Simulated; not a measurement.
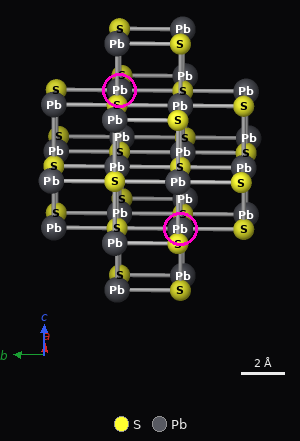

Perfect PbS. The picture is a ball-and-stick view of the atoms within 6.9 Å of one point, seen from a free direction.

Method: DFT, PBEsol, PAW, plane waves. (plane-wave cutoff 420 eV; k-point mesh 1 × 1 × 1; mesh shifted by (0.25, 0.25, 0.25); no spin polarisation) Fermi-Dirac smearing of 0.01 eV. A uniform background neutralises the charged cell. The axes drawn are those of the host's conventional cell.

A lead atom is replaced by yttrium and a lead atom is taken out (a vacancy), the two sites 7.2 Å apart at the ringed places, in charge state +1. The supercell has 64 sites, and the atoms are relaxed at the host's cell.

**How do the neighbours respond?**

In the host the Pb atom has 6 S at 2.95 Å; the Y atom ends with 6 S at 2.78 to 2.79 Å. Around the empty Pb site the host had 6 S at 2.95 Å; after relaxation the nearest atoms are 6 S at 2.91 to 3.04 Å. Of the host's atoms, a sulfur atom moves furthest from its site, by 0.18 Å.

The relaxed defect, seen from the same direction:

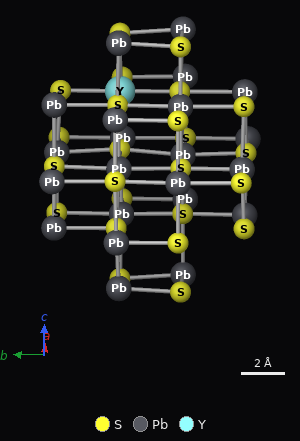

Limits of the set-up: the cell is charged, on a uniform background, and energies carry no finite-size correction.

The PBEsol relaxation behind this (63 atoms in its input) took 9.6 s of wall time on one NVIDIA H100 GPU, with 4 threads of AMD EPYC 7R13. Launch command: `dft run in.yaml --threads 4 --pin off --max-ram 61750MiB --runs-dir r --events-out ev --progress --plain --backend cuda --devices 0, --max-vram 37GiB`. The machine was shared, and the program was a development build.
